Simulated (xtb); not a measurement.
**Run report: C2H5ClFSi, molecular dynamics (part 1 of 3)**

- system: C2H5ClFSi, multiplicity 2, SMILES CC[Si](F)Cl
- method: GFN1-xTB, GBSA solvent acetone (xtb 6.7.1)

The geometry was optimised with GFN2-xTB.

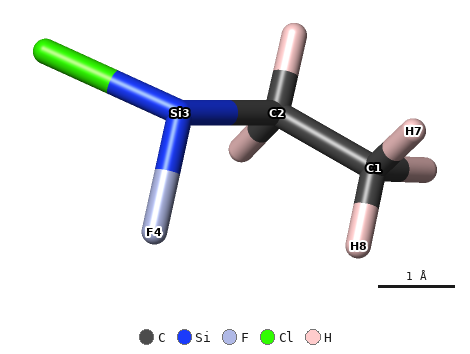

**Figure 1.** The input geometry (stick view, seen at a tilt; atoms are numbered from 1 in the order of the input). Bond lengths as drawn: Cl–Si 2.03 Å, C–C 1.53 Å, C–H 1.09 Å, C–Si 1.91 Å and F–Si 1.63 Å.

**Input file (geo.gen)**
```
10 C
 C Si F Cl H
   1  1     -0.16923000     -0.05176000     -1.33685000
   2  1     -0.42220000      0.37023000      0.10679000
   3  2      1.05598000      0.03292000      1.26297000
   4  3      1.25515000     -1.58387000      1.21663000
   5  4      0.65923000      0.41835000      3.21441000
   6  5     -1.06405000      0.10381000     -1.93642000
   7  5      0.64061000      0.52721000     -1.77295000
   8  5      0.09711000     -1.10436000     -1.38782000
   9  5     -1.27742000     -0.18942000      0.49837000
  10  5     -0.69199000      1.42571000      0.13780000
```

**File input.inp**
```
$md
   temp=298.15
   time=0.1
   step=2
   dump=4
   hmass=2
   shake=2
$end
```

Machine: 1 thread of Arm Neoverse V2, 24 GiB of memory available, shared host.

Launched with:
```bash
xtb geo.gen --gfn 1 --gbsa acetone bar1M --omd --chrg 0 -u 1 --input input.inp > geo.out 2> xtb.err
```

**Output**
```
* xtb version 6.7.1
   ID    Z sym.   atoms
    1    6 C      1, 2
    2   14 Si     3
    3    9 F      4
    4   17 Cl     5
    5    1 H      6-10

           -------------------------------------------------
          |                Calculation Setup                |
           -------------------------------------------------

          program call               : xtb geo.gen --gfn 1 --gbsa acetone bar1M --omd --chrg 0 -u 1 --input input.inp
          coordinate file            : geo.gen
          omp threads                :                     1

           -------------------------------------------------
          |                 G F N 1 - x T B                 |
           -------------------------------------------------

      * Hamiltonian:
        H0-scaling (s, p, d)           1.850000    2.250000    2.000000
        zeta-weighting                 0.000000
      * Dispersion:
        s8                             2.400000
        a1                             0.630000
        a2                             5.000000
        s9                             0.000000
      * Repulsion:
        kExp                           1.500000
        rExp                           1.000000
      * Coulomb:
        alpha                          2.000000
        third order                    atomic
        anisotropic                    false
      * Halogen bond correction:
        rad-scale                      1.300000
        damping                        0.440000

      * Solvation model:               GBSA
        Solvent                        acetone
        Parameter file                 internal GFN1-xTB/GBSA
        Dielectric constant                2.0700E+01
        Reference state                gsolv [1 bar gas/1 M solution]
        Free energy shift                  5.2121E-03 Eh       3.2707E+00 kcal/mol
        Temperature                        2.9815E+02 K
        Density                            7.9000E-01 kg/L
        Solvent mass                       5.8080E+01 g/mol
        Interaction kernel             Still
        Born radius scaling (c1)           1.5487E+00
        Born radii integrator          GBOBC
        Born offset                        1.5254E-02 a0       2.8825E-02 AA
        H-bond correction              true
        Ion screening                  false
        Surface tension                    1.0000E-05 Eh       1.5569E+01 dyn/cm
        Grid points                               230 per atom

          ...................................................
          :                      SETUP                      :
          :.................................................:
          :  # basis functions                  42          :
          :  # atomic orbitals                  40          :
          :  # shells                           22          :
          :  # electrons                        31          :
          :  # halogen bonds                     0          :
          :  max. iterations                   250          :
          :  Hamiltonian                  GFN1-xTB          :
          :  restarted?                      false          :
          :  GBSA solvation                   true          :
          :  PC potential                    false          :
          :  electronic temp.          300.0000000     K    :
          :  accuracy                    1.0000000          :
          :  -> integral cutoff          0.2500000E+02      :
          :  -> integral neglect         0.1000000E-07      :
          :  -> SCF convergence          0.1000000E-05 Eh   :
          :  -> wf. convergence          0.2000000E-04 e    :
          :  Broyden damping             0.4000000          :
          :  net charge                          0          :
          :  unpaired electrons                  1          :
          ...................................................

 iter      E             dE          RMSdq      gap      omega  full diag
   1    -18.3597027 -0.183597E+02  0.747E+00    4.53       0.0  T
   2    -18.3717482 -0.120455E-01  0.456E+00    4.49       1.0  T
   3    -18.3685772  0.317104E-02  0.608E-01    4.53       1.0  T
   4    -18.3729205 -0.434333E-02  0.143E-01    4.51       1.0  T
   5    -18.3730212 -0.100705E-03  0.294E-02    4.52       1.1  T
   6    -18.3730286 -0.738906E-05  0.119E-02    4.52       2.7  T
   7    -18.3730287 -0.759355E-07  0.212E-03    4.52      14.9  T
   8    -18.3730287 -0.397860E-07  0.387E-04    4.52      81.7  T
   9    -18.3730287 -0.114677E-08  0.353E-05    4.52     895.3  T
  10    -18.3730287 -0.693134E-11  0.103E-05    4.52    3078.1  T

   *** convergence criteria satisfied after 10 iterations ***

         #    Occupation            Energy/Eh            Energy/eV
      -------------------------------------------------------------
         1        2.0000           -0.9092013             -24.7406
       ...           ...                  ...                  ...
        10        2.0000           -0.5139009             -13.9840
        11        2.0000           -0.4904985             -13.3471
        12        2.0000           -0.4788568             -13.0304
        13        2.0000           -0.4756946             -12.9443
        14        2.0000           -0.4724958             -12.8573
        15        2.0000           -0.4438829             -12.0787
        16        1.0000           -0.3290940              -8.9551 (HOMO)
        17                         -0.1631223              -4.4388 (LUMO)
        18                         -0.1487921              -4.0488
        19                         -0.1169073              -3.1812
        20                         -0.1037058              -2.8220
        21                         -0.0761887              -2.0732
       ...                                ...                  ...
        40                          0.8701729              23.6786
      -------------------------------------------------------------
                  HL-Gap            0.1659717 Eh            4.5163 eV
             Fermi-level           -0.3162983 Eh           -8.6069 eV

 SCC (total)                   0 d,  0 h,  0 min,  0.007 sec
 SCC setup                      ...        0 min,  0.000 sec (  2.534%)
 Dispersion                     ...        0 min,  0.000 sec (  0.286%)
 classical contributions        ...        0 min,  0.000 sec (  0.087%)
 integral evaluation            ...        0 min,  0.002 sec ( 22.554%)
 iterations                     ...        0 min,  0.002 sec ( 34.598%)
 molecular gradient             ...        0 min,  0.003 sec ( 38.522%)
 printout                       ...        0 min,  0.000 sec (  1.270%)

         :::::::::::::::::::::::::::::::::::::::::::::::::::::
         ::                     SUMMARY                     ::
         :::::::::::::::::::::::::::::::::::::::::::::::::::::
         :: total energy             -18.247247413644 Eh    ::
         :: w/o Gsasa/hb/shift       -18.247667507418 Eh    ::
         :: gradient norm              0.021245686575 Eh/a0 ::
         :: HOMO-LUMO gap              4.516319333812 eV    ::
         ::.................................................::
         :: SCC energy               -18.373028729047 Eh    ::
         :: -> electrostatic           0.019433025014 Eh    ::
         :: -> Gsolv                  -0.002532021511 Eh    ::
         ::    -> Gelec               -0.002952115285 Eh    ::
         ::    -> Gsasa               -0.004489039622 Eh    ::
         ::    -> Ghb                 -0.000303015216 Eh    ::
         ::    -> Gshift               0.005212148611 Eh    ::
         :: repulsion energy           0.129391479570 Eh    ::
         :: dispersion energy         -0.003610164168 Eh    ::
         :: halogen bond corr.         0.000000000000 Eh    ::
         :: add. restraining           0.000000000000 Eh    ::
         :: total charge              -0.000000000000 e     ::
         :::::::::::::::::::::::::::::::::::::::::::::::::::::

      -----------------------------------------------------------
     |                   =====================                   |
     |                        A N C O P T                        |
     |                   =====================                   |
     |               Approximate Normal Coordinate               |
     |                Rational Function Optimizer                |
      -----------------------------------------------------------

          ...................................................
          :                      SETUP                      :
          :.................................................:
          :   optimization level             loose          :
          :   max. optcycles                   200          :
          :   ANC micro-cycles                  20          :
          :   degrees of freedom                24          :
          :.................................................:
          :   RF solver                   davidson          :
          :   write xtbopt.log                true          :
          :   linear?                        false          :
          :   energy convergence         0.5000000E-04 Eh   :
          :   grad. convergence          0.4000000E-02 Eh/α :
          :   maximum RF displ.          1.0000000          :
          :   Hlow (freq-cutoff)         0.1000000E-01      :
          :   Hmax (freq-cutoff)         5.0000000          :
          :   S6 in model hess.         20.0000000          :
          ...................................................

generating ANC from exact Hessian ...
Using Lindh-Hessian (1995)
 Shifting diagonal of input Hessian by    7.8048539313504001E-003
 Lowest  eigenvalues of input Hessian
    0.000000    0.000000    0.000000    0.000000    0.000000    0.000000
    0.010000    0.012454    0.015471    0.019061    0.032548    0.041153
    0.049486    0.056072    0.058666    0.077345    0.098260    0.121733
 Highest eigenvalues
    0.896793    1.033291    1.129556    1.155409    1.202242    1.474178

........................................................................
.............................. CYCLE    1 ..............................
........................................................................

 iter      E             dE          RMSdq      gap      omega  full diag
   1    -18.3730287 -0.183730E+02  0.201E-06    4.52       0.0  T
   2    -18.3730287  0.710543E-14  0.103E-06    4.52   30788.4  T
   3    -18.3730287  0.142109E-13  0.568E-07    4.52   55701.0  T
     SCC iter.                  ...        0 min,  0.001 sec
     gradient                   ...        0 min,  0.003 sec
 * total energy  :   -18.2472474 Eh     change       -0.1190159E-11 Eh
   gradient norm :     0.0212456 Eh/α   predicted     0.0000000E+00 (-100.00%)
   displ. norm   :     0.1633031 α      lambda       -0.1880263E-02
   maximum displ.:     0.1128634 α      in ANC's #2, #12, #1, ...

........................................................................
.............................. CYCLE    2 ..............................
........................................................................

 iter      E             dE          RMSdq      gap      omega  full diag
   1    -18.3678702 -0.183679E+02  0.933E-02    4.65       0.0  T
   2    -18.3678876 -0.174165E-04  0.490E-02    4.65       1.0  T
   3    -18.3678882 -0.607784E-06  0.226E-02    4.65       1.4  T
   4    -18.3678900 -0.179214E-05  0.400E-03    4.65       7.9  T
   5    -18.3678901 -0.531980E-07  0.129E-03    4.65      24.5  T
   6    -18.3678901 -0.254211E-09  0.308E-04    4.65     102.8  T
   7    -18.3678901 -0.167883E-09  0.265E-05    4.65    1195.5  T
   8    -18.3678901 -0.247269E-11  0.524E-06    4.65    6036.2  T
     SCC iter.                  ...        0 min,  0.002 sec
     gradient                   ...        0 min,  0.003 sec
 * total energy  :   -18.2483036 Eh     change       -0.1056216E-02 Eh
   gradient norm :     0.0107695 Eh/α   predicted    -0.9652027E-03 (  -8.62%)
   displ. norm   :     0.0836436 α      lambda       -0.3585439E-03
   maximum displ.:     0.0595511 α      in ANC's #4, #6, #9, ...

........................................................................
.............................. CYCLE    3 ..............................
........................................................................

 iter      E             dE          RMSdq      gap      omega  full diag
   1    -18.3665764 -0.183666E+02  0.320E-02    4.65       0.0  T
   2    -18.3665835 -0.713482E-05  0.108E-02    4.65       2.9  T
   3    -18.3665839 -0.417487E-06  0.752E-03    4.65       4.2  T
   4    -18.3665840 -0.917312E-07  0.248E-03    4.65      12.7  T
   5    -18.3665840 -0.601226E-08  0.337E-04    4.65      93.8  T
   6    -18.3665840 -0.164679E-09  0.623E-05    4.65     507.9  T
   7    -18.3665840 -0.472156E-11  0.150E-05    4.65    2112.5  T
     SCC iter.                  ...        0 min,  0.001 sec
     gradient                   ...        0 min,  0.003 sec
 * total energy  :   -18.2485010 Eh     change       -0.1973781E-03 Eh
   gradient norm :     0.0054215 Eh/α   predicted    -0.1805246E-03 (  -8.54%)
   displ. norm   :     0.0491820 α      lambda       -0.7709586E-04
   maximum displ.:     0.0321115 α      in ANC's #1, #2, #4, ...
```

Time and hardware: the xtb run behind this (10 atoms in its input) took 0.33 s of wall time on one thread of Arm Neoverse V2. The machine was shared with other jobs, which can slow a run.
